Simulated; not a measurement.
# FeNi/BN/FeNi, plane by plane

A film of BN between FeNi on both sides, with empty space beyond the electrodes. The atoms were relaxed with PBE.

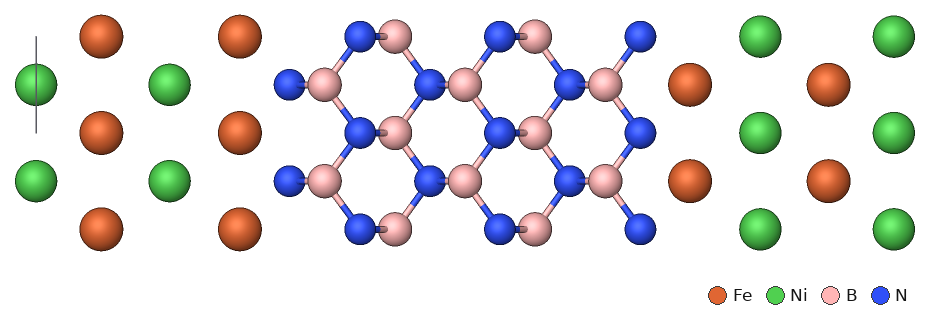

BN has the zinc-blende structure here. Left to right the picture shows four planes of FeNi, 11 planes that each hold B or N, and four planes of FeNi. From its first to its last plane the BN film measures 9.17 Å. On both sides the electrode's nearest plane stands 1.30 Å away. To share one net in the plane, the materials are stretched (+) or compressed (−) along the interface: BN by −1.9 %.

| plane | atoms | distance to the next (Å) |
| --- | --- | --- |
| 1 | 1 Ni | 1.70 |
| 2 | 1 Fe | 1.78 |
| 3 | 1 Ni | 1.84 |
| 4 | 1 Fe | 1.30 |
| 5 | 1 N | 0.92 |
| 6 | 1 B | 0.93 |
| 7 | 1 N | 0.91 |
| 8 | 1 B | 0.91 |
| 9 | 1 N | 0.91 |
| 10 | 1 B | 0.91 |
| 11 | 1 N | 0.91 |
| 12 | 1 B | 0.91 |
| 13 | 1 N | 0.93 |
| 14 | 1 B | 0.92 |
| 15 | 1 N | 1.30 |
| 16 | 1 Fe | 1.84 |
| 17 | 1 Ni | 1.78 |
| 18 | 1 Fe | 1.70 |
| 19 | 1 Ni |  |

Measured cost: 4.9 min on 4 threads of Arm Neoverse V2, shared host (relaxation of atoms, PBE, spin-polarised, Fe4Ni4B5N6, 19 atoms, k-mesh 10×10×1, cutoff 420 eV).
